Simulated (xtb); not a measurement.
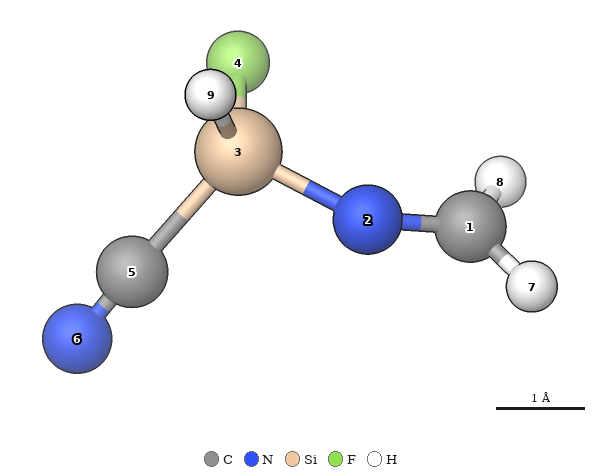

**Figure 1.** The input geometry (ball-and-stick view, seen on its broad side; atoms are numbered from 1 in the order of the input). Bond lengths as drawn: C–H 1.04 to 1.15 Å, C–N 1.02 to 1.24 Å, C–Si 1.88 Å, F–Si 1.62 Å, H–Si 1.39 Å and N–Si 1.69 Å.

# C$_{2}$H$_{3}$FN$_{2}$Si: geometry relaxation (part 1 of 4)

The run: geometry relaxation of C$_{2}$H$_{3}$FN$_{2}$Si, SMILES C=N[SiH](F)C#N. Method and program: GFN1-xTB (xtb 6.7.1).

Input file (coord)
```
$coord
     -0.730794886915     -2.849196769882      2.060273907373  c
      0.503007299853     -1.135460839243      1.039217087715  n
      0.822578884788      0.656585342001     -1.590714759926  si
     -1.371808885650      0.173344577412     -3.673325230093  f
      0.551837822913      4.006143795162     -0.452664995893  c
      0.302639638859      5.804123716437      0.210024161491  n
     -0.510112670081     -3.489473775428      3.903871817297  h
     -2.615173086608     -3.541195579459      1.206703514141  h
      3.218940583426      0.187800982265     -2.584162680903  h
$end
```

File detailed.inp
```
$opt
   hessian=old
$end
```

Run on 1 thread of Intel Xeon @ 2.50GHz (Skylake/Cascade Lake), 189 GiB of memory available, shared host.

Command:
```bash
xtb -I detailed.inp --gfn 1 -o normal --chrg 0 -- coord > coord.out
```

What the program printed
```
* xtb version 6.7.1
   ID    Z sym.   atoms
    1    6 c      1, 5
    2    7 n      2, 6
    3   14 si     3
    4    9 f      4
    5    1 h      7-9

           -------------------------------------------------
          |                Calculation Setup                |
           -------------------------------------------------

          program call               : xtb -I detailed.inp --gfn 1 -o normal --chrg 0 -- coord
          coordinate file            : coord
          omp threads                :                     1

           -------------------------------------------------
          |                 G F N 1 - x T B                 |
           -------------------------------------------------

      * Hamiltonian:
        H0-scaling (s, p, d)           1.850000    2.250000    2.000000
        zeta-weighting                 0.000000
      * Dispersion:
        s8                             2.400000
        a1                             0.630000
        a2                             5.000000
        s9                             0.000000
      * Repulsion:
        kExp                           1.500000
        rExp                           1.000000
      * Coulomb:
        alpha                          2.000000
        third order                    atomic
        anisotropic                    false
      * Halogen bond correction:
        rad-scale                      1.300000
        damping                        0.440000

          ...................................................
          :                      SETUP                      :
          :.................................................:
          :  # basis functions                  36          :
          :  # atomic orbitals                  35          :
          :  # shells                           19          :
          :  # electrons                        32          :
          :  # halogen bonds                     0          :
          :  max. iterations                   250          :
          :  Hamiltonian                  GFN1-xTB          :
          :  restarted?                      false          :
          :  GBSA solvation                  false          :
          :  PC potential                    false          :
          :  electronic temp.          300.0000000     K    :
          :  accuracy                    1.0000000          :
          :  -> integral cutoff          0.2500000E+02      :
          :  -> integral neglect         0.1000000E-07      :
          :  -> SCF convergence          0.1000000E-05 Eh   :
          :  -> wf. convergence          0.2000000E-04 e    :
          :  Broyden damping             0.4000000          :
          :  net charge                          0          :
          :  unpaired electrons                  0          :
          ...................................................

 iter      E             dE          RMSdq      gap      omega  full diag
   1    -19.5416486 -0.195416E+02  0.831E+00    3.14       0.0  T
   2    -19.5610468 -0.193981E-01  0.491E+00    2.86       1.0  T
   3    -19.5507145  0.103323E-01  0.120E+00    3.02       1.0  T
   4    -19.5640893 -0.133749E-01  0.246E-01    2.87       1.0  T
   5    -19.5645866 -0.497309E-03  0.539E-02    2.90       1.0  T
   6    -19.5646017 -0.150911E-04  0.174E-02    2.90       1.9  T
   7    -19.5646019 -0.210841E-06  0.560E-03    2.90       5.9  T
   8    -19.5646020 -0.415566E-07  0.479E-04    2.90      69.6  T
   9    -19.5646020 -0.879041E-09  0.119E-04    2.90     279.9  T
  10    -19.5646020 -0.702087E-10  0.749E-05    2.90     445.2  T

   *** convergence criteria satisfied after 10 iterations ***

         #    Occupation            Energy/Eh            Energy/eV
      -------------------------------------------------------------
         1        2.0000           -0.8416822             -22.9033
       ...           ...                  ...                  ...
        10        2.0000           -0.5389680             -14.6661
        11        2.0000           -0.5234087             -14.2427
        12        2.0000           -0.5179658             -14.0946
        13        2.0000           -0.5092862             -13.8584
        14        2.0000           -0.4955377             -13.4843
        15        2.0000           -0.4466945             -12.1552
        16        2.0000           -0.4133650             -11.2482 (HOMO)
        17                         -0.3068337              -8.3494 (LUMO)
        18                         -0.2271570              -6.1813
        19                         -0.2178798              -5.9288
        20                         -0.1413065              -3.8451
        21                         -0.1144378              -3.1140
       ...                                ...                  ...
        35                          2.3759954              64.6541
      -------------------------------------------------------------
                  HL-Gap            0.1065312 Eh            2.8989 eV
             Fermi-level           -0.3600993 Eh           -9.7988 eV

 SCC (total)                   0 d,  0 h,  0 min,  0.020 sec
 SCC setup                      ...        0 min,  0.000 sec (  0.825%)
 Dispersion                     ...        0 min,  0.000 sec (  0.316%)
 classical contributions        ...        0 min,  0.000 sec (  0.149%)
 integral evaluation            ...        0 min,  0.005 sec ( 24.206%)
 iterations                     ...        0 min,  0.006 sec ( 29.331%)
 molecular gradient             ...        0 min,  0.009 sec ( 43.372%)
 printout                       ...        0 min,  0.000 sec (  1.619%)

         :::::::::::::::::::::::::::::::::::::::::::::::::::::
         ::                     SUMMARY                     ::
         :::::::::::::::::::::::::::::::::::::::::::::::::::::
         :: total energy             -19.195448833081 Eh    ::
         :: gradient norm              0.727107603119 Eh/a0 ::
         :: HOMO-LUMO gap              2.898862753812 eV    ::
         ::.................................................::
         :: SCC energy               -19.564601968646 Eh    ::
         :: -> electrostatic           0.036259869881 Eh    ::
         :: repulsion energy           0.372286053104 Eh    ::
         :: dispersion energy         -0.003132917540 Eh    ::
         :: halogen bond corr.         0.000000000000 Eh    ::
         :: add. restraining           0.000000000000 Eh    ::
         :: total charge              -0.000000000000 e     ::
         :::::::::::::::::::::::::::::::::::::::::::::::::::::

      -----------------------------------------------------------
     |                   =====================                   |
     |                        A N C O P T                        |
     |                   =====================                   |
     |               Approximate Normal Coordinate               |
     |                Rational Function Optimizer                |
      -----------------------------------------------------------
      -----------------------------------------------------------
     |                   =====================                   |
     |                        A N C O P T                        |
     |                   =====================                   |
     |               Approximate Normal Coordinate               |
     |                Rational Function Optimizer                |
      -----------------------------------------------------------

          ...................................................
          :                      SETUP                      :
          :.................................................:
          :   optimization level            normal          :
          :   max. optcycles                   200          :
          :   ANC micro-cycles                  20          :
          :   degrees of freedom                21          :
          :.................................................:
          :   RF solver                   davidson          :
          :   write xtbopt.log                true          :
          :   linear?                        false          :
          :   energy convergence         0.5000000E-05 Eh   :
          :   grad. convergence          0.1000000E-02 Eh/α :
          :   maxmium RF displ.          1.0000000          :
          :   Hlow (freq-cutoff)         0.1000000E-01      :
          :   Hmax (freq-cutoff)         5.0000000          :
          :   S6 in model hess.         20.0000000          :
          ...................................................

generating ANC from exact Hessian ...
Using Lindh-Hessian (1995)
 Shifting diagonal of input Hessian by    9.3270294062600036E-003
 Lowest  eigenvalues of input Hessian
    0.000000    0.000000    0.000000    0.000000    0.000000    0.000000
    0.010000    0.010287    0.010754    0.021968    0.028252    0.034091
    0.055019    0.063661    0.078904    0.106124    0.195546    0.246741
 Highest eigenvalues
    0.736613    1.116846    1.329948    1.699654    2.324202    3.010768

........................................................................
.............................. CYCLE    1 ..............................
........................................................................

 iter      E             dE          RMSdq      gap      omega  full diag
   1    -19.5646020 -0.195646E+02  0.217E-05    2.90       0.0  T
   2    -19.5646020 -0.118305E-11  0.919E-06    2.90    3628.0  T
   3    -19.5646020 -0.142109E-12  0.608E-06    2.90    5481.9  T
     SCC iter.                  ...        0 min,  0.002 sec
     gradient                   ...        0 min,  0.009 sec
 * total energy  :   -19.1954488 Eh     change       -0.9997336E-11 Eh
   gradient norm :     0.7271075 Eh/α   predicted     0.0000000E+00 (-100.00%)
   displ. norm   :     0.2918542 α      lambda       -0.1778489E+00
   maximum displ.:     0.2247120 α      in ANC's #21, #4, #12, ...

........................................................................
.............................. CYCLE    2 ..............................
........................................................................

 iter      E             dE          RMSdq      gap      omega  full diag
   1    -19.4524184 -0.194524E+02  0.737E-01    2.82       0.0  T
   2    -19.4527640 -0.345554E-03  0.444E-01    2.80       1.0  T
   3    -19.4536509 -0.886909E-03  0.285E-01    2.82       1.0  T
   4    -19.4537999 -0.149050E-03  0.128E-02    2.82       2.6  T
   5    -19.4538011 -0.113613E-05  0.689E-03    2.82       4.8  T
   6    -19.4538014 -0.333277E-06  0.104E-03    2.82      32.2  T
   7    -19.4538014 -0.176266E-08  0.191E-04    2.82     174.7  T
   8    -19.4538014 -0.622506E-10  0.711E-05    2.82     468.8  T
     SCC iter.                  ...        0 min,  0.004 sec
     gradient                   ...        0 min,  0.008 sec
 * total energy  :   -19.2527759 Eh     change       -0.5732710E-01 Eh
   gradient norm :     0.1294780 Eh/α   predicted    -0.9649890E-01 (  68.33%)
   displ. norm   :     0.3041747 α      lambda       -0.8674890E-02
   maximum displ.:     0.2530196 α      in ANC's #4, #2, #7, ...

........................................................................
.............................. CYCLE    3 ..............................
........................................................................

 iter      E             dE          RMSdq      gap      omega  full diag
   1    -19.4563328 -0.194563E+02  0.135E-01    2.65       0.0  T
   2    -19.4563604 -0.275611E-04  0.793E-02    2.67       1.0  T
   3    -19.4563776 -0.171999E-04  0.508E-02    2.66       1.0  T
   4    -19.4563816 -0.397445E-05  0.811E-03    2.67       4.1  T
   5    -19.4563820 -0.429107E-06  0.247E-03    2.67      13.5  T
   6    -19.4563820 -0.217700E-07  0.544E-04    2.67      61.3  T
   7    -19.4563820 -0.643396E-09  0.783E-05    2.67     425.5  T
   8    -19.4563820 -0.291749E-10  0.375E-05    2.67     888.1  T
     SCC iter.                  ...        0 min,  0.004 sec
     gradient                   ...        0 min,  0.009 sec
 * total energy  :   -19.2543442 Eh     change       -0.1568252E-02 Eh
   gradient norm :     0.0631853 Eh/α   predicted    -0.4738756E-02 ( 202.17%)
   displ. norm   :     0.3940401 α      lambda       -0.1555046E-01
   maximum displ.:     0.2801272 α      in ANC's #4, #5, #6, ...

........................................................................
.............................. CYCLE    4 ..............................
........................................................................

 iter      E             dE          RMSdq      gap      omega  full diag
   1    -19.4931084 -0.194931E+02  0.192E-01    2.78       0.0  T
   2    -19.4931643 -0.559203E-04  0.103E-01    2.77       1.0  T
   3    -19.4931767 -0.123926E-04  0.654E-02    2.77       1.0  T
   4    -19.4931803 -0.357749E-05  0.897E-03    2.78       3.7  T
   5    -19.4931810 -0.703248E-06  0.291E-03    2.77      11.5  T
   6    -19.4931810 -0.361404E-07  0.782E-04    2.77      42.6  T
   7    -19.4931810 -0.174192E-08  0.201E-04    2.77     165.6  T
   8    -19.4931810 -0.437467E-09  0.602E-05    2.77     553.8  T
   9    -19.4931810 -0.920863E-11  0.673E-06    2.77    4953.8  T
     SCC iter.                  ...        0 min,  0.005 sec
     gradient                   ...        0 min,  0.009 sec
 * total energy  :   -19.2562778 Eh     change       -0.1933627E-02 Eh
   gradient norm :     0.1112702 Eh/α   predicted    -0.8982472E-02 ( 364.54%)
   displ. norm   :     0.1172374 α      lambda       -0.6447107E-02
   maximum displ.:     0.0490043 α      in ANC's #4, #9, #8, ...

........................................................................
.............................. CYCLE    5 ..............................
........................................................................

 iter      E             dE          RMSdq      gap      omega  full diag
   1    -19.4770933 -0.194771E+02  0.122E-01    2.81       0.0  T
   2    -19.4771129 -0.195952E-04  0.633E-02    2.81       1.0  T
   3    -19.4771228 -0.992018E-05  0.464E-02    2.81       1.0  T
   4    -19.4771269 -0.407757E-05  0.495E-03    2.81       6.7  T
   5    -19.4771270 -0.114351E-06  0.186E-03    2.81      17.9  T
   6    -19.4771270 -0.181621E-07  0.523E-04    2.81      63.8  T
   7    -19.4771270 -0.747281E-09  0.110E-04    2.81     302.6  T
   8    -19.4771270 -0.139913E-09  0.355E-05    2.81     938.5  T
     SCC iter.                  ...        0 min,  0.004 sec
     gradient                   ...        0 min,  0.007 sec
 * total energy  :   -19.2595495 Eh     change       -0.3271711E-02 Eh
   gradient norm :     0.0108629 Eh/α   predicted    -0.3267862E-02 (  -0.12%)
   displ. norm   :     0.1172153 α      lambda       -0.6297131E-03
   maximum displ.:     0.0979021 α      in ANC's #6, #4, #5, ...

........................................................................
.............................. CYCLE    6 ..............................
........................................................................
```

Run time: the xtb run behind this (9 atoms in its input) took 0.41 s of wall time on one thread of Intel Xeon at 2.5 GHz (Skylake/Cascade Lake). The machine was shared with other jobs.
